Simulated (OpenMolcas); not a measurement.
Excited-state calculation, with input and output: SiH₂Br₂ (part 1 of 4)

- system: SiH₂Br₂, SMILES Br[SiH2]Br
- method: CASPT2/ANO-RCC-VDZ, DKH2 (OpenMolcas 26.06)

The geometry comes from this level: GFN2-xTB.

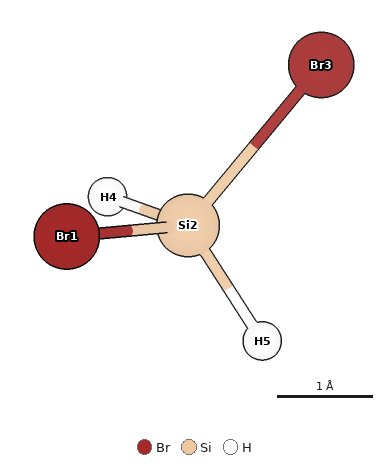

**Figure 1.** The structure (ball-and-stick view, seen at a tilt; atoms are numbered from 1 in the order of the input). Bond lengths as drawn: Br–Si 2.21 Å and H–Si 1.45 Å.

### The input
```
>>> EXPORT MOLCAS_PRINT=2

&GATEWAY
 Coord
 5
 bohr
 Br    -3.14406963    -2.29499679     0.66208445
 Si     0.37235164    -0.11136156     0.12989977
 Br    -0.58254587     3.38404595    -1.94942257
 H      2.05333861    -1.58718097    -1.43995241
 H      1.30092526     0.60949337     2.59739076
 Basis=ANO-RCC-VDZ
 Group=NoSym

&SEWARD

&RASSCF
 FileOrb=$CurrDir/step2.RasOrb
 Spin=1
 Nactel=2 0 0
 Inactive=42
 Ras2=2
 CIRoot=3 3 1
 OrbListing=Nothing
 OrbAppear=Compact

&CASPT2
 Multistate=all
 Imaginary=0.2

&RASSI
 NrOfJobIphs=1 all
 IphNames
 JOBMIX
 EJob
```

Launch command:
```bash
export MOLCAS_MEM=1860
pymolcas step3.input > step3.log
```

### Output
```
--- Start Module: gateway ---

                                              &GATEWAY

                       available to each process: 1.9 GB of memory, 1 thread

++    Symmetry information:
      ---------------------

                    Character Table for C1

                             E
                    a        1  x, y, xy, Rz, z, xz, Ry, yz, Rx, I
--

++    Basis set information:
      ----------------------

      Basis set label: BR.ANO-RCC...5S4P1D.

      Electronic valence basis set:
      ------------------
      Associated Effective Charge  35.000000 au
      Associated Actual Charge     35.000000 au
      Nuclear Model: Point charge

      Shell  nPrim  nBasis  Cartesian Spherical Contaminant
         s      20       5        X
         p      17       4        X
         d      11       1                 X

      Basis set label: SI.ANO-RCC...4S3P.

      Electronic valence basis set:
      ------------------
      Associated Effective Charge  14.000000 au
      Associated Actual Charge     14.000000 au
      Nuclear Model: Point charge

      Shell  nPrim  nBasis  Cartesian Spherical Contaminant
         s      17       4        X
         p      12       3        X

      Basis set label: BR.ANO-RCC...5S4P1D.

      Electronic valence basis set:
      ------------------
      Associated Effective Charge  35.000000 au
      Associated Actual Charge     35.000000 au
      Nuclear Model: Point charge

      Shell  nPrim  nBasis  Cartesian Spherical Contaminant
         s      20       5        X
         p      17       4        X
         d      11       1                 X

      Basis set label: H.ANO-RCC...2S.

      Electronic valence basis set:
      ------------------
      Associated Effective Charge   1.000000 au
      Associated Actual Charge      1.000000 au
      Nuclear Model: Point charge

      Shell  nPrim  nBasis  Cartesian Spherical Contaminant
         s       8       2        X
--

++    Molecular structure info:
      -------------------------

                    ************************************************
                    **** Cartesian Coordinates / bohr, angstrom ****
                    ************************************************

     Center  Label                x              y              z                     x              y              z
        1      BR1             -3.144070      -2.294997       0.662084             -1.663770      -1.214460       0.350360
        2      SI2              0.372352      -0.111362       0.129900              0.197040      -0.058930       0.068740
        3      BR3             -0.582546       3.384046      -1.949423             -0.308270       1.790760      -1.031590
        4      H4               2.053339      -1.587181      -1.439952              1.086580      -0.839900      -0.761990
        5      H5               1.300925       0.609493       2.597391              0.688420       0.322530       1.374480

                    ***************************************
                    *    InterNuclear Distances / bohr    *
                    ***************************************

               1 BR1           2 SI2           3 BR3           4 H4            5 H5
    1 BR1      0.000000
    2 SI2      4.173332        0.000000
    3 BR3      6.755213        4.177713        0.000000
    4 H4       5.650895        2.732800        5.649827        0.000000
    5 H5       5.651500        2.733202        5.649701        4.657429        0.000000

                    *******************************************
                    *    InterNuclear Distances / angstrom    *
                    *******************************************

               1 BR1           2 SI2           3 BR3           4 H4            5 H5
    1 BR1      0.000000
    2 SI2      2.208432        0.000000
    3 BR3      3.574705        2.210750        0.000000
    4 H4       2.990325        1.446135        2.989760        0.000000
    5 H5       2.990645        1.446348        2.989693        2.464605        0.000000

                    **************************************
                    *    Valence Bond Angles / degree    *
                    **************************************
                          Atom centers                 Phi
                      4 H4       2 SI2      5 H5       116.88
--

            Nuclear Potential Energy            451.27918122 au

--- Stop Module: gateway /rc=_RC_ALL_IS_WELL_ ---

--- Start Module: seward ---

                                              &SEWARD

                       available to each process: 1.9 GB of memory, 1 thread

               SEWARD will generate:
                  Multipole Moment integrals up to order  2
                  Kinetic Energy integrals
                  Nuclear Attraction integrals (point charge)
                  One-Electron Hamiltonian integrals
                  Velocity integrals
                  Relativistic Douglas-Kroll-Hess integrals:
                    - Parametrization         : EXP
                    - DKH order of Hamiltonian: 2
                    - DKH order of Properties : 0
                         - multipole moment operators
                         - electric potential operators
                         - contact operators
                  Orbital angular momentum around ( -1.4923   0.4357  -0.5153 )
                  Velocity quadrupole around ( -1.4923   0.4357  -0.5153 )
                  Atomic mean-field integrals
                  Two-Electron Repulsion integrals

                   Integrals are discarded if absolute value <: 1.00E-14
                   Integral cutoff threshold is set to       <: 1.00E-16

            Nuclear Potential Energy            451.27918122 au

      Basis set specifications :
      Symmetry species         a
      Basis functions           61

--- Stop Module: seward /rc=_RC_ALL_IS_WELL_ ---
--- Module seward spent 5 seconds ---

--- Start Module: rasscf ---

                                              &RASSCF

                       available to each process: 1.9 GB of memory, 1 thread

      Header of the ONEINT file:
      --------------------------

      OrdInt status: non-squared

      Cartesian coordinates in angstrom:
      -----------------------------------------------------
      No.  Label        X            Y            Z
      -----------------------------------------------------
       1   BR1       -1.66377000  -1.21446000   0.35036000
       2   SI2        0.19704000  -0.05893000   0.06874000
       3   BR3       -0.30827000   1.79076000  -1.03159000
       4   H4         1.08658000  -0.83990000  -0.76199000
       5   H5         0.68842000   0.32253000   1.37448000
      -----------------------------------------------------
      Nuclear repulsion energy =  451.27918122

++    Wave function specifications:
      -----------------------------

      Number of closed shell electrons          84
      Number of electrons in active shells       2
      Max number of holes in RAS1 space          0
      Max nr of electrons in RAS3 space          0
      Number of inactive orbitals               42
      Number of active orbitals                  2
      Number of secondary orbitals              17
      Spin quantum number                      0.0
      State symmetry                             1
--

++    Orbital specifications:
      -----------------------

      Symmetry species                           1
                                                 a
      Frozen orbitals                            0
      Inactive orbitals                         42
      Active orbitals                            2
      RAS1 orbitals                              0
      RAS2 orbitals                              2
      RAS3 orbitals                              0
      Secondary orbitals                        17
      Deleted orbitals                           0
      Number of basis functions                 61
--

++    CI expansion specifications:
      ----------------------------

      Number of CSFs                             3
      Number of spin combinations                3
      Number of determinants                     4
      Number of root(s) required                 3
      Root chosen for geometry opt.              3
      CI roots used                              1     2     3
      weights                                0.333 0.333 0.333
      highest root included in the CI            3
      max. size of the explicit Hamiltonian      3
--

++    Optimization specifications:
      ----------------------------

      RASSCF algorithm: Conventional
      Maximum number of macro iterations       200
      Maximum number of SX iterations          100
      Threshold for RASSCF energy            1.000E-08
      Threshold for max MO rotation          1.000E-01
      Threshold for max BLB element          1.000E-04
      Level shift parameter                  5.000E-01
      Make Quasi-Newton update
--

      The MO-coefficients are taken from the file:
      step2.RasOrb
      Title: RASSCF average (pseudo-natural) orbitals

      Total molecular charge    0.00

      ************************************************************************************************************************
      *                                            Wave function control section                                             *
      ************************************************************************************************************************

                                         RASSCF iterations: Energy and convergence statistics
                                         ----------------------------------------------------

          iter iter root      energy       change     param      element    value   shift minimum  type update hh:mm:ss
 Nr of preliminary CI iterations:   1
      Total energies have been shifted. Add                -5000.00 au
        1   1    3    0  -499.03290651    0.00E+00  -1.45E-05   44  52 1 -1.06E-05   0.30   0.00    SX    NO    0:00:00
        2   1    3    0  -499.03290652   -1.87E-09   1.45E-05   40  43 1 -9.46E-06   0.30   0.00    SX    NO    0:00:00
        3   1    3    0  -499.03290652   -1.12E-09   1.47E-05   40  43 1 -9.56E-06   0.30   0.00    SX    NO    0:00:00
        4   1    3    0  -499.03290652   -8.79E-10   1.48E-05   40  43 1 -9.67E-06   0.30   0.00    SX    NO    0:00:00
      Convergence after  4 iterations
        5   1    3    0  -499.03290652   -7.56E-10   1.48E-05   40  43 1 -9.77E-06   0.30   0.00    SX    NO    0:00:00

      ************************************************************************************************************************
                                                      Wave function printout:
                       occupation of active orbitals, and spin coupling of open shells (u,d: Spin up or down)
      ************************************************************************************************************************

      Note: transformation to natural orbitals
      has been made, which may change the order of the CSFs.

      printout of CI-coefficients larger than  0.05 for root  1
      energy=   -5499.326212
      conf/sym  11     Coeff  Weight
             1  20   0.93239 0.86935
             2  ud  -0.35810 0.12824

      printout of CI-coefficients larger than  0.05 for root  2
      energy=   -5499.067145
      conf/sym  11     Coeff  Weight
             1  20   0.35153 0.12357
             2  ud   0.86669 0.75116
             3  02  -0.35393 0.12527

      printout of CI-coefficients larger than  0.05 for root  3
      energy=   -5498.705362
      conf/sym  11     Coeff  Weight
             1  20   0.08414 0.00708
             2  ud   0.34728 0.12060
             3  02   0.93398 0.87232

      Natural orbitals and occupation numbers for root  1
      sym 1:   1.999331   0.000669

      Natural orbitals and occupation numbers for root  2
      sym 1:   0.996605   1.003395

      Natural orbitals and occupation numbers for root  3
      sym 1:   0.000669   1.999331

      ************************************************************************************************************************
      *                                                    Final results                                                     *
      ************************************************************************************************************************

++    Final optimization conditions:
      ------------------------------

      Average CI energy                           -5499.03290652
      RASSCF energy for state  3                  -5498.70536222
      Super-CI energy                                -0.00000000
      RASSCF energy change                           -0.00000000
      Max change in MO coefficients               1.340E-05
      Max non-diagonal density matrix element     1.481E-05
      Maximum BLB matrix element                 -9.768E-06
      (orbital pair  40,  43 in symmetry   1)
      Norm of electronic gradient            1.576E-01
--

      Final state energy(ies):
      ------------------------

::    RASSCF root number  1 Total energy:  -5499.32621247
::    RASSCF root number  2 Total energy:  -5499.06714486
::    RASSCF root number  3 Total energy:  -5498.70536222
      Von Neumann Entropy (Root   1) =  0.00435

      Mulliken population analysis for root number:  1
      -----------------------------------------------

++    Molecular charges:
      ------------------

      Mulliken charges per centre
      ---------------------------

                BR1     SI2     BR3     H4      H5
      Total   35.3608 13.0505 35.3396  1.1245  1.1246

      N-E     -0.3608  0.9495 -0.3396 -0.1245 -0.1246

      Total electronic charge=   86.000000

      Total            charge=   -0.000000
--

      Expectation values of various properties for root number:  1
      -----------------------------------------------------------

++    Molecular properties:
      ---------------------

      Charge (e):
                      =   -0.0000
      Dipole Moment (debye):
      Origin of the operator (angstrom)=   -0.7897    0.2306   -0.2727
                   X=  3.3411E+00               Y= -9.9449E-01               Z=  1.1630E+00           Total=  3.6749E+00
      Quadrupole Moment (debye*angstrom):
      Origin of the operator (angstrom)=   -0.7897    0.2306   -0.2727
                  XX= -5.1048E+01              XY= -3.7976E+00              XZ=  2.2564E+00              YY= -5.8130E+01
                  YZ=  2.5835E+00              ZZ= -5.3064E+01
      In traceless form (debye*angstrom)
                  XX=  4.5492E+00              XY= -5.6964E+00              XZ=  3.3846E+00              YY= -6.0741E+00
                  YZ=  3.8752E+00              ZZ=  1.5249E+00
--

      LoProp population analysis for root number:  1
      -----------------------------------------------

++    LoProp analysis:
      ----------------

++    Static properties:
      ------------------

      LoProp Charges per center

                   BR1      SI2      BR3      H4       H5
      Nuclear     35.0000  14.0000  35.0000   1.0000   1.0000
      Electronic -35.2855 -13.3002 -35.2920  -1.0611  -1.0611

      Total       -0.2855   0.6998  -0.2920  -0.0611  -0.0611
--

      Natural Bond Order analysis for root number:  1
```

Timing: the OpenMolcas run behind this (5 atoms in its input) took 8.1 s of wall time on one thread of AMD EPYC 9R45 (Zen 5). The host was shared with other jobs, which can slow a run.
